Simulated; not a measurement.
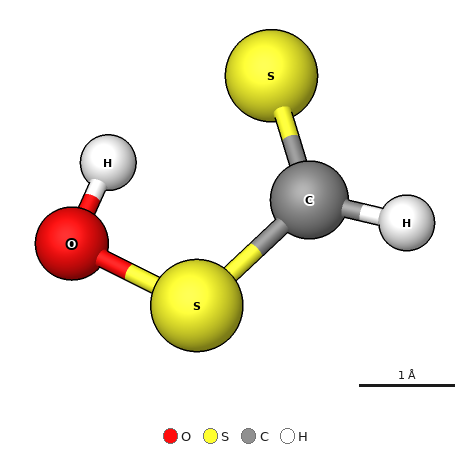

The input geometry (ball-and-stick view, seen at a tilt).

**Nudged elastic band, with input and output: CH₂OS₂**

- system: CH₂OS₂, SMILES OSC=S
- method: RKS LDA/def2-SVP

It belongs to a series of runs on one base structure; here: band between the two ends.

**Input file**
```yaml
crystal:
  periodic: [false, false, false]
  atoms:
    - { symbol: O, position_ang: [-0.597801, 1.019852, -1.215867] }
    - { symbol: S, position_ang: [0.760975, 1.008068, -0.345033] }
    - { symbol: C, position_ang: [0.501394, -0.366108, 0.618227] }
    - { symbol: S, position_ang: [-0.880323, -1.253035, 0.470439] }
    - { symbol: H, position_ang: [-1.111931, 0.18049, -0.852808] }
    - { symbol: H, position_ang: [1.327685, -0.589267, 1.325042] }
basis:
  gaussian: { orbitals: def2-SVP }
hamiltonian:
  xc: lda
neb:
  order_check: false
  images: 7
  f_tol: 0.05
  max_iterations: 60
  initial_path: idpp
  final_atoms:
    - { symbol: O, position_ang: [-0.02529458, 1.39672556, -0.97848249] }
    - { symbol: S, position_ang: [-0.10757013, -0.26807178, -1.02007278] }
    - { symbol: C, position_ang: [0.26554463, -0.72530184, 0.58463567] }
    - { symbol: S, position_ang: [0.34457256, -2.29196576, 1.01771915] }
    - { symbol: H, position_ang: [-0.9378361, 1.7324132, -0.84943459] }
    - { symbol: H, position_ang: [0.46058263, 0.15620062, 1.24563503] }
```

Launched with:
```bash
dft run input.yaml --threads 1 --pin off --max-ram 2048MiB --backend cpu --events-out ev --progress --plain --runs-dir out
```

**The program's output**
```
Engine: dft, x86_64-unknown-linux-gnu
Functional definition: SPW92
  exchange = slater_x
  correlation = pw_c
827 factors; their error is unknown
mean field evaluation 1: about -24670.8779 eV, gradient 6.0e1 eV
mean field evaluation 2: about -24648.2887 eV, gradient 1.1e2 eV
mean field evaluation 4: about -24677.3387 eV, gradient 1.9e1 eV
mean field evaluation 8: about -24678.5311 eV, gradient 6.7e-2 eV
mean field evaluation 16: about -24678.4871 eV, gradient 1.3e-5 eV
mean field -24678.48712237 eV, -906.9176740678 hartree, gradient 1.3e-5 eV, S^2 0.000000; 0 other end points of the search recorded, 0 dependent functions left out
the calculation of the forces begins
reference -24678.48714250 eV, -906.9176748076 hartree; 24, 24 occupied and 50, 50 virtual orbitals, 827 factors
827 factors; their error is unknown
mean field evaluation 32: about -24677.9971 eV, gradient 1.4e-3 eV
mean field -24677.99709749 eV, -906.8996659856 hartree, gradient 1.9e-5 eV, S^2 0.000000; 0 other end points of the search recorded, 0 dependent functions left out
[... from here on the field's lines of each further geometry are left out, up to the last ...]
NEB iter   1: max|band force component| = 2.652e0 eV/Å  barrier→ = 1.8337 eV  barrier← = 1.3437 eV  Δτ_max = 0.1976 Å  (341 SCF iters)
NEB iter   2: max|band force component| = 1.514e0 eV/Å  barrier→ = 1.4513 eV  barrier← = 0.9613 eV  Δτ_max = 0.1983 Å  (233 SCF iters)
NEB iter   3: max|band force component| = 1.142e0 eV/Å  barrier→ = 1.3964 eV  barrier← = 0.9063 eV  Δτ_max = 0.0725 Å  (225 SCF iters)
NEB iter   4: max|band force component| = 7.398e-1 eV/Å  barrier→ = 1.3363 eV  barrier← = 0.8463 eV  Δτ_max = 0.1156 Å  (204 SCF iters)
NEB iter   5: max|band force component| = 4.103e-1 eV/Å  barrier→ = 1.3148 eV  barrier← = 0.8248 eV  CI = image 4  Δτ_max = 0.0571 Å  (218 SCF iters)
NEB iter   6: max|band force component| = 2.409e-1 eV/Å  barrier→ = 1.3090 eV  barrier← = 0.8190 eV  CI = image 4  Δτ_max = 0.0307 Å  (210 SCF iters)
NEB iter   7: max|band force component| = 1.037e-1 eV/Å  barrier→ = 1.3085 eV  barrier← = 0.8185 eV  CI = image 4  Δτ_max = 0.0199 Å  (202 SCF iters)
NEB iter   8: max|band force component| = 5.795e-2 eV/Å  barrier→ = 1.3082 eV  barrier← = 0.8181 eV  CI = image 4  Δτ_max = 0.0156 Å  (204 SCF iters)
NEB iter   9: max|band force component| = 1.093e-1 eV/Å  barrier→ = 1.3093 eV  barrier← = 0.8193 eV  CI = image 4  Δτ_max = 0.0078 Å  (202 SCF iters)
NEB iter  10: max|band force component| = 7.469e-2 eV/Å  barrier→ = 1.3084 eV  barrier← = 0.8184 eV  CI = image 4  Δτ_max = 0.0078 Å  (203 SCF iters)
the calculation of the forces begins
reference -24677.90604413 eV, -906.8963198362 hartree; 24, 24 occupied and 50, 50 virtual orbitals, 827 factors
827 factors; their error is unknown
mean field evaluation 832: about -24677.1790 eV, gradient 9.9e-3 eV
mean field -24677.17900083 eV, -906.8696014877 hartree, gradient 2.0e-5 eV, S^2 0.000000; 2 other end points of the search recorded, 0 dependent functions left out
the calculation of the forces begins
reference -24677.17902189 eV, -906.8696022617 hartree; 24, 24 occupied and 50, 50 virtual orbitals, 827 factors
NEB iter  11: max|band force component| = 2.049e-2 eV/Å  barrier→ = 1.3081 eV  barrier← = 0.8181 eV  CI = image 4  Δτ_max = 0.0000 Å  (440 SCF iters)
```

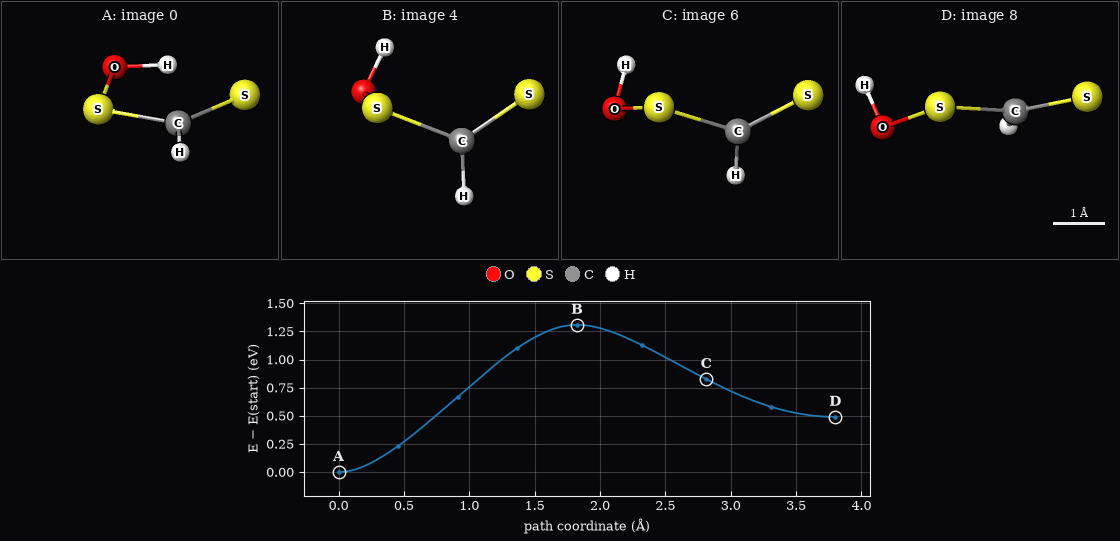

Images of the last band (counted from 0; ball-and-stick, seen at a tilt) above the energy along the path; the line is a cubic interpolation that uses the forces. The highest image is number 4, 1.308 eV above the start and 0.818 eV above the end (the climbing image); the end lies 0.490 eV above the start. The path is 3.80 Å long. The band converged in 11 iterations.

```
Total energy: -24677.17902189 eV, -906.8696022617 hartree
Atom 0 at    -0.597998     1.512066    -0.307507 Å, force    -0.012479    -0.001044     0.002702 eV/Å
Atom 1 at     0.680977     0.589967    -0.889055 Å, force     0.003346    -0.004911    -0.001689 eV/Å
Atom 2 at     0.556785    -0.697444     0.361617 Å, force     0.009888     0.007272    -0.012071 eV/Å
Atom 3 at    -0.377746    -2.004586     0.222890 Å, force    -0.002010    -0.001726     0.005900 eV/Å
Atom 4 at    -1.411129     1.099541    -0.673057 Å, force     0.009028     0.003282     0.002455 eV/Å
Atom 5 at     1.149110    -0.499543     1.285113 Å, force    -0.007773    -0.002873     0.002703 eV/Å
Dipole moment:    -0.096401    -0.099316     0.003248 e Å
this run last wrote the band of iteration 11 to [file]
```

**The last band as extended XYZ (Å, eV, eV/Å)**
```
6
Properties=species:S:1:pos:R:3:forces:R:3 image=0 energy=-24678.48712
O    -0.5978    1.0199   -1.2159    0.0042   0.0043  -0.0008
S     0.7610    1.0081   -0.3450   -0.0037  -0.0021  -0.0006
C     0.5014   -0.3661    0.6182   -0.0022  -0.0013  -0.0004
S    -0.8803   -1.2530    0.4704    0.0022  -0.0007   0.0020
H    -1.1119    0.1805   -0.8528   -0.0004  -0.0012   0.0007
H     1.3277   -0.5893    1.3250   -0.0002   0.0011  -0.0010
6
Properties=species:S:1:pos:R:3:forces:R:3 image=1 energy=-24678.25502
O    -0.6751    1.2361   -1.0349    0.0437  -0.1510  -0.2687
S     0.7743    0.9062   -0.3655   -0.0490   0.2927   0.2959
C     0.5295   -0.4802    0.5877   -0.0260   0.1017  -0.0148
S    -0.7681   -1.4762    0.5243   -0.2052   0.2952  -0.1215
H    -1.2381    0.4088   -1.0147    0.1203  -0.3408   0.2933
H     1.3775   -0.5946    1.3032    0.1162  -0.1978  -0.1842
6
Properties=species:S:1:pos:R:3:forces:R:3 image=2 energy=-24677.81937
O    -0.7306    1.3826   -0.7536   -0.0902  -0.0557  -0.2782
S     0.7804    0.7909   -0.4928   -0.0060   0.3455   0.4885
C     0.5666   -0.5803    0.5292   -0.0094   0.0798   0.0146
S    -0.6377   -1.6766    0.4813   -0.2894   0.3363   0.0346
H    -1.3471    0.6830   -1.0661    0.0650  -0.3802  -0.0264
H     1.3685   -0.5996    1.3022    0.3300  -0.3257  -0.2332
6
Properties=species:S:1:pos:R:3:forces:R:3 image=3 energy=-24677.38399
O    -0.7005    1.4512   -0.5001   -0.1572  -0.0525  -0.1226
S     0.7575    0.6799   -0.6950    0.0632   0.2322   0.3434
C     0.5843   -0.6544    0.4510    0.0659   0.0391   0.0223
S    -0.5078   -1.8485    0.3591   -0.2605   0.2568   0.0725
H    -1.4134    0.9351   -0.9284   -0.0628  -0.1857  -0.2126
H     1.2799   -0.5634    1.3133    0.3514  -0.2901  -0.1031
6
Properties=species:S:1:pos:R:3:forces:R:3 image=4 energy=-24677.17900
O    -0.5980    1.5121   -0.3075   -0.0125  -0.0010   0.0027
S     0.6810    0.5900   -0.8891    0.0033  -0.0049  -0.0017
C     0.5568   -0.6974    0.3616    0.0099   0.0073  -0.0121
S    -0.3777   -2.0046    0.2229   -0.0020  -0.0017   0.0059
H    -1.4111    1.0995   -0.6731    0.0090   0.0033   0.0025
H     1.1491   -0.4995    1.2851   -0.0078  -0.0029   0.0027
6
Properties=species:S:1:pos:R:3:forces:R:3 image=5 energy=-24677.35770
O    -0.4584    1.6064   -0.1957    0.1466   0.0838  -0.0072
S     0.5235    0.4990   -0.9907   -0.1300  -0.1481  -0.1113
C     0.4961   -0.7409    0.2673   -0.0818  -0.0232  -0.0229
S    -0.2016   -2.1897    0.0895    0.2388  -0.2100  -0.0589
H    -1.3617    1.2663   -0.3864    0.0797   0.1236   0.1631
H     1.0021   -0.4409    1.2161   -0.2533   0.1739   0.0373
6
Properties=species:S:1:pos:R:3:forces:R:3 image=6 energy=-24677.66118
O    -0.3193    1.6765   -0.1478    0.1396   0.0688  -0.0513
S     0.3242    0.4145   -1.0381   -0.1853  -0.1369  -0.0538
C     0.4256   -0.7945    0.1986   -0.0875  -0.0450  -0.0099
S    -0.0037   -2.3420   -0.0386    0.2933  -0.1847  -0.0607
H    -1.2771    1.4563   -0.1328    0.0984   0.1781   0.1476
H     0.8503   -0.4107    1.1587   -0.2586   0.1197   0.0281
6
Properties=species:S:1:pos:R:3:forces:R:3 image=7 energy=-24677.90602
O    -0.1943    1.7086   -0.1421    0.0707   0.0119  -0.0445
S     0.0927    0.3368   -1.0482   -0.1397  -0.0708  -0.0074
C     0.3588   -0.8529    0.1567   -0.0441  -0.0352  -0.0004
S     0.2073   -2.4404   -0.1625    0.1908  -0.0745  -0.0388
H    -1.1530    1.6635    0.0638    0.0742   0.1340   0.0712
H     0.6884   -0.4156    1.1323   -0.1519   0.0346   0.0199
6
Properties=species:S:1:pos:R:3:forces:R:3 image=8 energy=-24677.99710
O    -0.1551    1.6898   -0.1716   -0.0064   0.0023   0.0022
S    -0.2711    0.2448   -0.9953    0.0026  -0.0060   0.0112
C     0.3418   -0.8986    0.1185   -0.0012   0.0145  -0.0054
S     0.4613   -2.4741   -0.2711   -0.0002  -0.0047  -0.0008
H    -1.0301    1.8671    0.2344    0.0073  -0.0035  -0.0050
H     0.6532   -0.4289    1.0851   -0.0020  -0.0025  -0.0023
```

**Summary**

```tsv
quantity	value
outcome	converged
highest image above the start	1.308 eV
highest image above the end	0.818 eV
hardware	1 thread of Intel Xeon (Emerald Rapids), 360 GiB of memory available, shared host
wall time	56 s
peak memory	0.25 GiB
```

Whether the highest image is a saddle point, and of what order, was not checked.
